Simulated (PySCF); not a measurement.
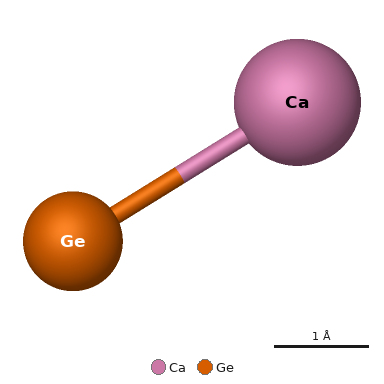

A diatomic species, drawn at its wB97X/STO-3G (UKS) bond length. Charge 0, triplet. Singly occupied orbitals: π↑↑. Program: PySCF 2.14.0; non-relativistic.

Give the equilibrium distance, the harmonic wavenumber and the dissociation energy to ground-configuration atoms with CCSD(T)/STO-3G (ROHF); CCSD/STO-3G (ROHF); MP2/STO-3G (ROHF); PBE/STO-3G (UKS); PBE0/STO-3G (UKS); r2SCAN/STO-3G (UKS); r2SCANh/STO-3G (UKS); wB97X/STO-3G (UKS).

The species is CaGe.

```tsv
level	r_e (Å)	ω_e (cm⁻¹)	D_e (eV)
CCSD(T)/STO-3G (ROHF)	2.937	197	0.53
CCSD/STO-3G (ROHF)	2.953	190	0.50
MP2/STO-3G (ROHF)	3.000	156	0.40
PBE/STO-3G (UKS)	2.771	254	2.40
PBE0/STO-3G (UKS)	2.802	247	1.54
r2SCAN/STO-3G (UKS)	2.786	257	2.07
r2SCANh/STO-3G (UKS)	2.796	254	1.78
wB97X/STO-3G (UKS)	2.832	239	1.26
```

The determinant isn't a pure spin state (⟨S²⟩ up to 2.50).
